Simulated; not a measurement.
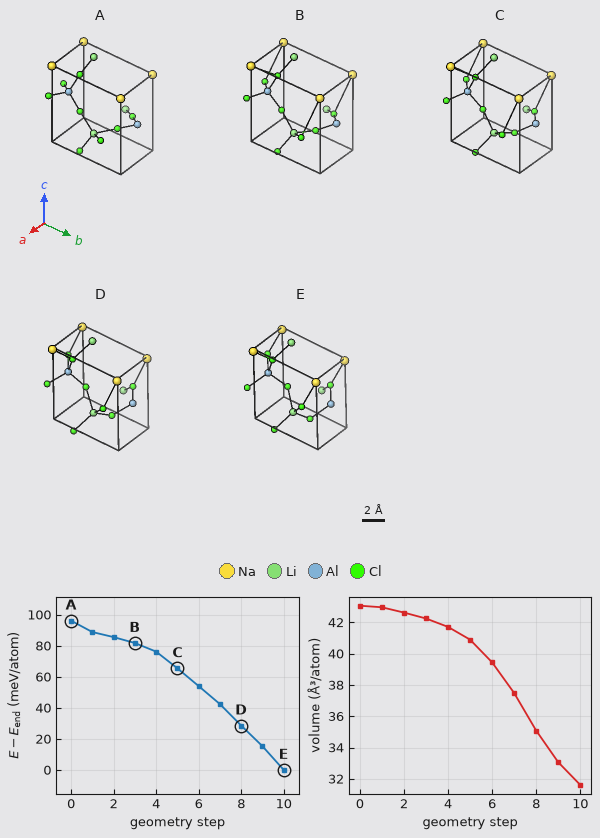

Frames of a relaxation of crystalline NaLiAlCl₄ (a generated structure, set up in P1) (coarse preliminary run), marked on the history of the run. The picture is a ball-and-stick view of the cell of the calculation, reduced to other axes, seen slightly off an axis. Lengths and directions refer to the drawn axes.

Level of theory: DFT PBE, scalar-relativistic, plane waves, PAW.

Input file:
```yaml
crystal:
  lattice:
    - [-0.0687495322, 5.2593051709, 5.2450879449]
    - [5.3263526059, -0.0182215687, 5.1945599814]
    - [5.4163275626, 5.2987521641, -0.1081965254]
  atoms:
    - { symbol: Na, position: [-0.0024890516, -0.0044725688, 0.0091845568] }
    - { symbol: Li, position: [0.7492791797, 0.7505055902, 0.7597325692] }
    - { symbol: Al, position: [0.4985382817, 0.4919290927, 0.4986334576] }
    - { symbol: Cl, position: [0.1534742421, 0.6217172407, 0.601172482] }
    - { symbol: Cl, position: [0.6157920589, 0.1471429973, 0.6237388963] }
    - { symbol: Cl, position: [0.6152434465, 0.631845872, 0.14234448] }
    - { symbol: Cl, position: [0.6201618428, 0.6113317758, 0.6151935582] }
basis:
  ecutwfc: 420
kpoints:
  mp_grid: { grid: [4, 4, 4] }
hamiltonian:
  xc: pbe
scf:
  occupations: { method: gaussian, width: 0.2 }
  lower_state_search: "off"
output:
  forces: true
  stress: true
  eigenvalues: true
relax:
  adjacent_minimum: "off"
  f_tol: 0.025
  max_steps: 60
  cell: { stress_tol: 0.25 }
```

Run as
```bash
dft run input.yaml --threads 1 --pin off --max-ram 2048MiB --backend cpu --events-out ev --progress --plain --runs-dir out
```

Question: What happens along the run?

Answer: The run was cut off at its time limit before the relaxation converged, so the last structure is only a point on the way. Over 10 geometry steps the energy falls by 96.2 meV per atom. The largest force component goes from 0.94 to 0.25 eV/Å. The pressure goes from 0.25 to −0.23 GPa. Cl7 moves most relative to the cell: 1.34 Å roughly along [−1 −1 −3]. By element the largest moves are Cl 1.34 Å, Na 0.20 Å, Al 0.14 Å, Li 0.07 Å. The volume changes by −26.6 %, with a 7.428 → 6.710 Å (−9.7 %), b 7.440 → 6.829 Å (−8.2 %), c 7.510 → 6.805 Å (−9.4 %), α 119.1° → 121.2°, β 90.1° → 90.0°, γ 119.0° → 118.5°. Among the contacts that change: Na1–Cl4 4.310 → 2.644 Å, Na1–Cl6 4.287 → 2.646 Å, Al3–Cl5 2.105 → 2.360 Å, Al3–Cl4 2.133 → 2.374 Å. New bonds form: Na1–Cl4 (4.31 → 2.64 Å), Na1–Cl6 (4.29 → 2.65 Å). Bond angles that change, for instance: Li2–Cl7–Al3 178.1° → 113.8°, Li2–Cl6–Al3 174.9° → 115.7°, Li2–Cl4–Al3 174.2° → 118.9°. The space group stays P1 (No. 1). From step 0 to 3: Cl7 moves most (0.33 Å), volume −1.9 %, energy −14.4 meV per atom. From step 3 to 5: Cl6 moves most (0.38 Å), volume −3.2 %, energy −16.3 meV per atom. From step 5 to 8: Cl atoms move most (0.53 Å), volume −14.2 %, energy −36.9 meV per atom. From step 8 to 10: Cl atoms move most (0.34 Å), volume −9.9 %, energy −28.6 meV per atom.

The PBE cell relaxation behind this (7 atoms in its input) was stopped at its time limit after 5.3 min of wall time on one thread of Arm Neoverse V2, with a peak memory of 0.67 GiB. The host was shared, and the program was a development build.
